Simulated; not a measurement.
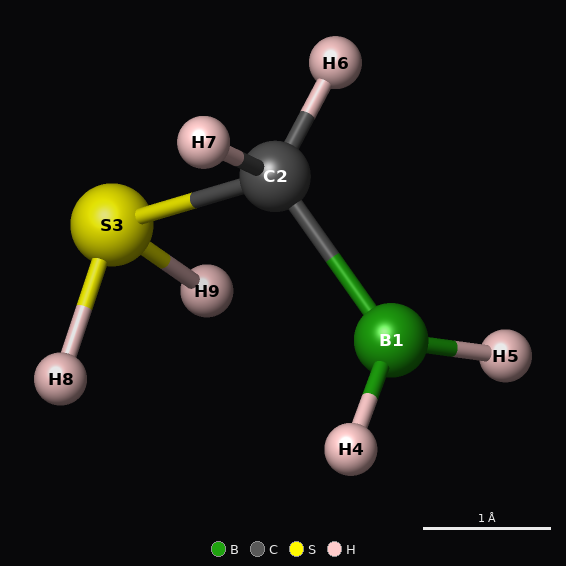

The view is orthographic, and the bar gives the scale. State: charge +1, singlet. The computed structure is the end point of a PBE0-D4/def2-TZVP optimisation. No frequency run is at hand to confirm it as a minimum.

Give an XYZ file in the frame of the picture: x to the right, y up, z towards the viewer, origin at the mean of the atomic positions.

```xyz
9
CH6BS
B    0.95  -0.56   0.48
C    0.03   0.73   0.38
S   -1.26   0.35  -0.84
H    0.63  -1.42   1.24
H    1.85  -0.68  -0.28
H    0.51   1.63  -0.03
H   -0.53   1.00   1.27
H   -1.66  -0.87  -0.39
H   -0.51  -0.17  -1.84
```

Cost: the PBE0-D4/def2-TZVP relaxation behind this (9 atoms in its input) took 17 s of wall time on 2 threads of Arm Neoverse V2. The host was shared with other jobs. The program was a development build.
